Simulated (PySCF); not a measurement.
## Atomic calculation for Ga⁺

System: Ga⁺, configuration 1s2 2s2 2p6 3s2 3p6 3d10 4s2, multiplicity 1.
Method: unrestricted HF, x2c-QZVPPall plus 1 even-tempered diffuse shell per l, spin-free X2C-1e, Gaussian nucleus (PySCF).

### Input file
```python
from pyscf import gto, scf, dft, mp, cc
import basis_set_exchange as bse
mol = gto.M(atom="Ga 0 0 0", charge=1, spin=0, symmetry="D2h",
            basis=gto.basis.parse(bse.get_basis("x2c-QZVPPall", elements=["Ga"], fmt="nwchem", augment_diffuse=1)),
            nucmod="G")
mf = scf.UHF(mol).sfx2c1e()
mf.irrep_nelec = {'Ag': (6, 6), 'B1g': (1, 1), 'B2g': (1, 1), 'B3g': (1, 1), 'B1u': (2, 2), 'B2u': (2, 2), 'B3u': (2, 2)}
mf.kernel()
```

The script is an equivalent of what the driver set up; the driver started from orbitals of its own, so the log can be shorter than this script's would be, and it computed the properties (radii, ⟨L²⟩, response) afterwards. It held the occupations shell by shell, which the script's counts by irreducible representation don't always enforce.

### Output (extracts)
```
damping factor = 0
level_shift factor = 0
DIIS = <class 'pyscf.scf.diis.CDIIS'>
diis_start_cycle = 1
diis_space = 10
diis_damp = 0
SCF conv_tol = 1e-09
SCF conv_tol_grad = None
number electrons alpha = 15  beta = 15
cycle= 1 E= -1942.0274717535  delta_E= -1.59e-10  |g|= 2.42e-06  |ddm|= 8.79e-05
converged SCF energy = -1942.0274717535  <S^2> = -7.1054274e-15  2S+1 = 1
```

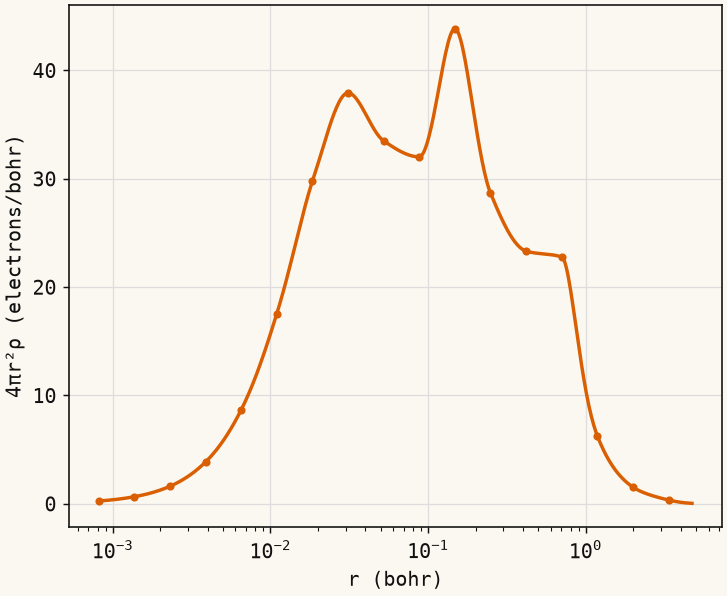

Spherically averaged radial density 4πr²ρ of the mean field; markers are the stored points, which are sparse, and the line is a monotone interpolation between them. The largest stored value is 43.9 electrons/bohr at r = 0.15 bohr. Root-mean-square radii of the shells: 2p 0.211, 2s 0.235, 3s 0.698, 3p 0.738, 3d 0.895, 4s 2.48 bohr.

### Summary

```
      quantity                      value
       outcome                  converged
  total energy         −1942.0275 hartree
SCF iterations                          1
      hardware  1 CPU thread, shared host
      CPU time    2.8 s (integrals apart)
```
